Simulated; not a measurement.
**C$_{2}$H$_{2}$F$_{2}$Ga (charge +1): density, localisation and related maps**

| atom | x (Å) | y (Å) | z (Å) |
| --- | --- | --- | --- |
| C | -1.6475 | 1.6679 | -2.2799 |
| C | -1.1117 | 1.7831 | -1.0388 |
| F | -2.8469 | 2.0137 | -2.5759 |
| F | -1.0412 | 1.1283 | -3.2733 |
| Ga | -1.6305 | -0.2995 | 0.2620 |
| H | -1.6276 | 2.4448 | -0.3354 |
| H | -0.0271 | 1.6599 | -0.9536 |

Geometry: PBE0-D3(BJ)/def2-SVP.

Theory: isolated molecule in a Gaussian basis; Kohn-Sham density functional theory, functional PBE0.

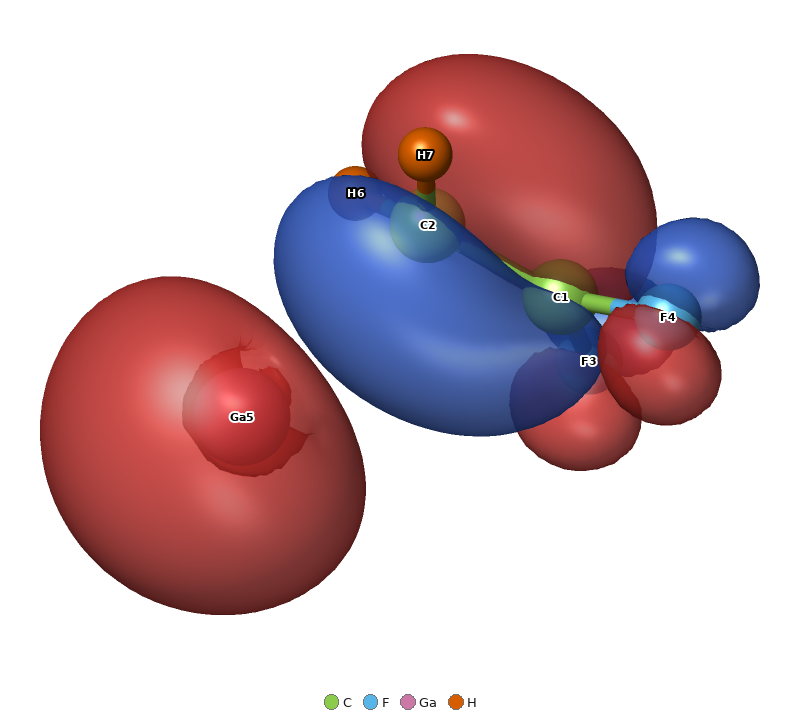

Figure 1. The HOMO at ±0.08 Å⁻³ᐟ² (blue and red are the two phases), seen at a tilt.

**Describe this orbital and give its energy.**

By Hirshfeld shares it lies mainly on Ga5 (about 35 %), C2 (about 30 %), C1 (about 15 %), F3 (about 5 %) and F4 (about 5 %). Its energy is −12.85 eV.

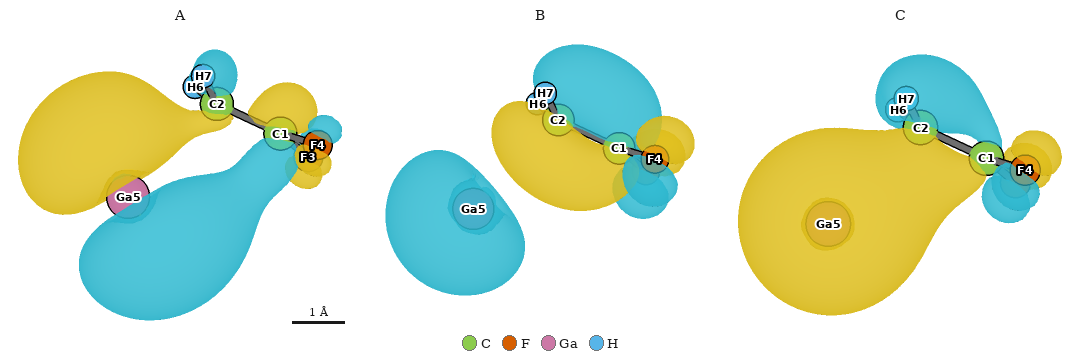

Figure 2. Three frontier orbitals at ±0.08 Å⁻³ᐟ² (yellow and cyan are the two phases), in no order.

**Which picture is the HOMO−1, the HOMO and the LUMO?**

C is the HOMO−1 (−15.99 eV). It lies mainly on Ga5 (about 70 %) and C2 (about 15 %). B is the HOMO (−12.85 eV). Its weight (Hirshfeld) is mainly on Ga5 (about 35 %), C2 (about 30 %), C1 (about 15 %), F3 (about 5 %) and F4 (about 5 %). A is the LUMO (−7.23 eV). Its weight (Hirshfeld) is mainly on Ga5 (about 85 %).

**What is the HOMO–LUMO gap?**

5.62 eV between the orbital energies.

The run behind this (7 atoms in its input) needed 11 s of wall time on one thread of Intel Xeon Platinum 8488C (Sapphire Rapids). Command: `dft run input.yaml --threads 1 --pin off --max-ram 2610MiB --events-out events.jsonl --progress --plain --runs-dir runs`. The host was shared, and the program was a development build.
